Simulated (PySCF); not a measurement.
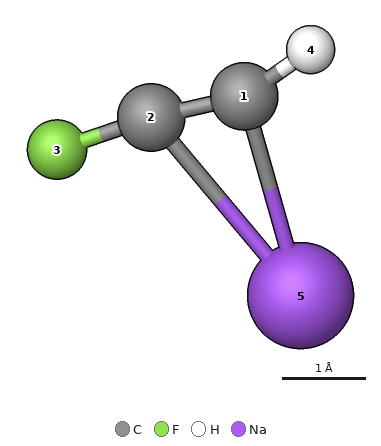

**Figure 1.** The input geometry (ball-and-stick view, seen at a tilt; atoms are numbered from 1 in the order of the input). Sticks mark near contacts.

# Geometry relaxation, with input and output: C$_{2}$HFNa (charge +1)

- system: C$_{2}$HFNa, charge +1
- method: PBE0-D3(BJ)/def2-SVP geometry optimisation, gas phase (PySCF 2.14.0)

### What the program printed
```
step   0  E = -338.16077429  max force = 0.032445
step   1  E = -338.16214177  max force = 0.002340
step   2  E = -338.16238892  max force = 0.007070
step   3  E = -338.16159389  max force = 0.022036
step   4  E = -338.16250582  max force = 0.009621
step   5  E = -338.16229098  max force = 0.004760
step   6  E = -338.16263129  max force = 0.001711
step   7  E = -338.16263184  max force = 0.001041
step   8  E = -338.16266553  max force = 0.000909
step   9  E = -338.16264262  max force = 0.000921
step  10  E = -338.16268167  max force = 0.000245
step  11  E = -338.16268821  max force = 0.000117
optimisation converged
```

### Trajectory as extended XYZ (Å, eV, eV/Å), 12 frames, from step=0 to step=11
```
5
Properties=species:S:1:pos:R:3:forces:R:3 step=0 energy=-9201.82337
C    -0.7096    0.0525   -0.0472   -0.1944   0.0421   0.0299
C     0.4464   -0.0018   -0.3790    1.6684   0.0758  -0.5990
F     1.6388    0.0442   -0.8074   -0.5591  -0.0810   0.2283
H    -1.5992   -0.2070    0.4689   -0.8374  -0.0417   0.3145
Na   -0.9764    2.0839   -1.7309   -0.0774   0.0048   0.0263
5
Properties=species:S:1:pos:R:3:forces:R:3 step=1 energy=-9201.86058
C    -0.6763    0.0791   -0.0794    0.1016  -0.0581   0.0168
C     0.4958   -0.0156   -0.3831    0.0615  -0.0384   0.0104
F     1.6952   -0.0513   -0.7492   -0.0137   0.0454  -0.0423
H    -1.5998   -0.1586    0.4291   -0.1203   0.1076  -0.0470
Na   -1.1149    2.1183   -1.7129   -0.0291  -0.0565   0.0622
5
Properties=species:S:1:pos:R:3:forces:R:3 step=2 energy=-9201.86730
C    -0.5789    0.0947   -0.1213   -0.1146  -0.0224   0.0690
C     0.5881   -0.0093   -0.4315    0.3635   0.0470  -0.2137
F     1.7759   -0.0383   -0.8288   -0.1118   0.0102   0.0543
H    -1.5054   -0.1211    0.3824   -0.1765  -0.0495   0.1147
Na   -1.4796    2.0456   -1.4961    0.0394   0.0147  -0.0243
5
Properties=species:S:1:pos:R:3:forces:R:3 step=3 energy=-9201.84567
C    -0.6091    0.0399   -0.0518    0.0987  -0.2123   0.1520
C     0.5500    0.0057   -0.4343   -1.1331   0.2144   0.1872
F     1.6858    0.1112   -0.9413    0.4993  -0.1434  -0.0413
H    -1.5514   -0.1762    0.4702    0.5936   0.0679  -0.2568
Na   -1.2740    1.9939   -1.5387   -0.0585   0.0734  -0.0411
5
Properties=species:S:1:pos:R:3:forces:R:3 step=4 energy=-9201.87048
C    -0.5955    0.0635   -0.0889    0.0629  -0.1147   0.0805
C     0.5692   -0.0001   -0.4371   -0.4947   0.1363   0.0396
F     1.7387    0.0343   -0.8768    0.1891  -0.0797   0.0037
H    -1.5317   -0.1535    0.4216    0.2449   0.0202  -0.0953
Na   -1.3806    2.0274   -1.5143   -0.0022   0.0379  -0.0286
5
Properties=species:S:1:pos:R:3:forces:R:3 step=5 energy=-9201.86464
C    -0.6588    0.0449   -0.0840    0.1547   0.0567  -0.1010
C     0.4961   -0.0177   -0.4520   -0.0967  -0.2264   0.2448
F     1.6929   -0.0808   -0.8233   -0.0073   0.1193  -0.1137
H    -1.6079   -0.1388    0.4005   -0.0139   0.0385  -0.0344
Na   -1.1239    2.1593   -1.5354   -0.0369   0.0119   0.0043
5
Properties=species:S:1:pos:R:3:forces:R:3 step=6 energy=-9201.87390
C    -0.6343    0.0439   -0.0876   -0.0128   0.0308  -0.0165
C     0.5222   -0.0361   -0.4435    0.0880  -0.0196  -0.0288
F     1.7070   -0.0603   -0.8565   -0.0513   0.0167   0.0127
H    -1.5792   -0.1474    0.3998   -0.0272   0.0025   0.0103
Na   -1.2171    2.1671   -1.5064    0.0034  -0.0304   0.0224
5
Properties=species:S:1:pos:R:3:forces:R:3 step=7 energy=-9201.87391
C    -0.6241    0.0543   -0.1077   -0.0231  -0.0535   0.0367
C     0.5364   -0.0286   -0.4529   -0.0219   0.0489   0.0227
F     1.7234   -0.0309   -0.8528    0.0174  -0.0324  -0.0222
H    -1.5713   -0.1482    0.3753    0.0406  -0.0103  -0.0096
Na   -1.2657    2.1218   -1.4562   -0.0130   0.0474  -0.0275
5
Properties=species:S:1:pos:R:3:forces:R:3 step=8 energy=-9201.87483
C    -0.6219    0.0470   -0.0957    0.0170   0.0012   0.0087
C     0.5309   -0.0328   -0.4664   -0.0468  -0.0320  -0.0331
F     1.7032   -0.0586   -0.9082    0.0281   0.0234   0.0262
H    -1.5592   -0.1520    0.4051    0.0069  -0.0011   0.0056
Na   -1.2542    2.1641   -1.4292   -0.0053   0.0085  -0.0074
5
Properties=species:S:1:pos:R:3:forces:R:3 step=9 energy=-9201.87421
C    -0.6217    0.0299   -0.0975    0.0195   0.0308  -0.0455
C     0.5320   -0.0311   -0.4677    0.0421   0.0266   0.0474
F     1.7179   -0.0225   -0.8751   -0.0277  -0.0189  -0.0356
H    -1.5581   -0.1858    0.3948   -0.0446  -0.0074   0.0110
Na   -1.2714    2.1770   -1.4488    0.0107  -0.0312   0.0227
5
Properties=species:S:1:pos:R:3:forces:R:3 step=10 energy=-9201.87527
C    -0.6210    0.0360   -0.0985   -0.0007   0.0126  -0.0093
C     0.5333   -0.0296   -0.4663    0.0000   0.0030   0.0055
F     1.7136   -0.0316   -0.8883   -0.0039  -0.0035  -0.0040
H    -1.5589   -0.1762    0.3955    0.0004  -0.0003  -0.0007
Na   -1.2683    2.1689   -1.4366    0.0042  -0.0119   0.0085
5
Properties=species:S:1:pos:R:3:forces:R:3 step=11 energy=-9201.87545
C    -0.6222    0.0373   -0.1050   -0.0028  -0.0008   0.0006
C     0.5319   -0.0330   -0.4725    0.0060   0.0034   0.0013
F     1.7119   -0.0377   -0.8949   -0.0021  -0.0030  -0.0028
H    -1.5606   -0.1766    0.3875   -0.0010  -0.0013   0.0010
Na   -1.2623    2.1777   -1.4096   -0.0001   0.0017  -0.0002
```

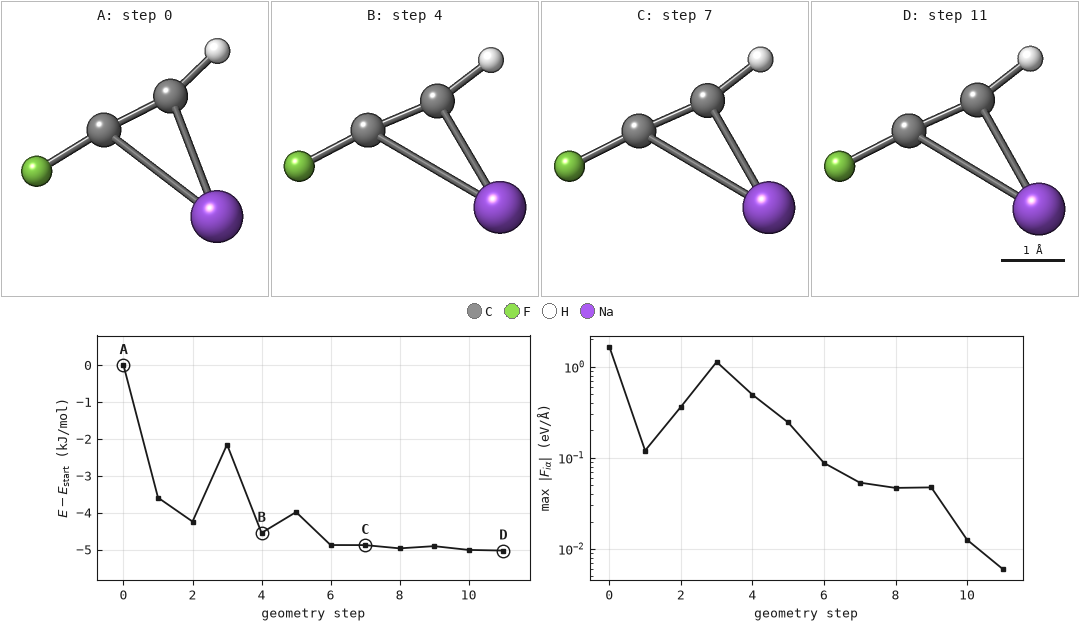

**Figure 2.** Frames of the relaxation (ball-and-stick view, seen at a tilt) above the curves, on which the letters mark them (steps are counted from 0).

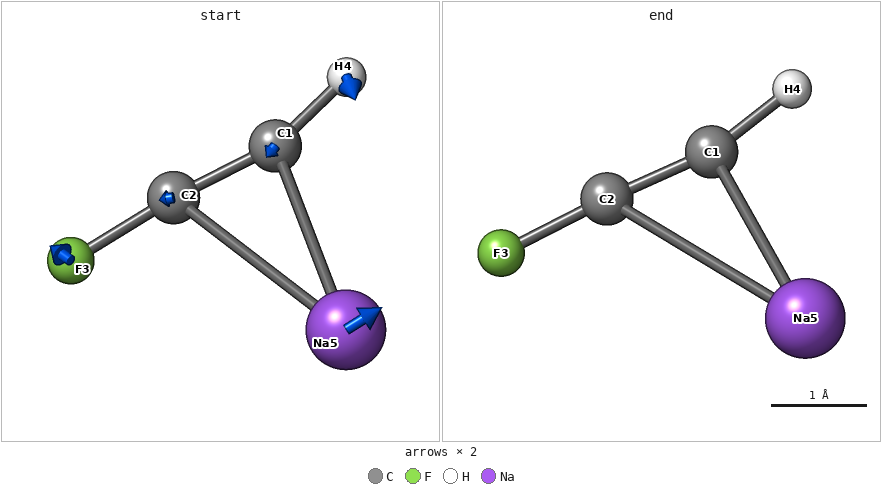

**Figure 3.** Before (left) and after (right) the relaxation, at one scale (ball-and-stick view, seen at a tilt). The blue arrows give the displacements, magnified 2 times. The atom that moves furthest after the best rigid fit is Na5 (0.23 Å). Largest moves by element: Na 0.23 Å, F 0.17 Å, H 0.17 Å, C 0.08 Å. Among the contacts that change: C2–Na5 2.864 → 2.997 Å, C1–Na5 2.652 → 2.587 Å, C1–H4 1.061 → 1.081 Å, C2–F3 1.268 → 1.253 Å. Among the angles that change: H4–C1–Na5 114.3° → 100.3°, F3–C2–Na5 106.3° → 117.4°, C2–C1–Na5 87.5° → 97.5°. Over 11 geometry steps the energy falls by 5.03 kJ/mol. Largest force component: 1.7 eV/Å at the start, 0.006 eV/Å at the end. (Atoms are counted from 1 in the order of the input.)

This output came from the following input.

### Input file
```
{"job": {"xc": "PBE0", "basis": "def2-SVP", "d3": "d3bj", "grid": 1, "kind": "geom"}, "charge": 1, "multiplicity": 1}
C     -0.709559     0.052520    -0.047239
C      0.446403    -0.001764    -0.378965
F      1.638772     0.044215    -0.807355
H     -1.599193    -0.207044     0.468933
Na    -0.976423     2.083884    -1.730855
```

The first line tells a small driver script what to run in PySCF; the rest is the geometry in Å.

Command:
```bash
OMP_NUM_THREADS=1 python <driver script> task.json out
```

### Results in brief

| quantity | value |
| --- | --- |
| outcome | converged |
| total energy | −338.162688 hartree |
| point group | Cs |
| hardware | 1 CPU thread, shared host |
| wall time | 11 s |
| peak memory | 0.31 GiB |

Hardware: one thread of Arm Neoverse V1. The machine was shared with other jobs.
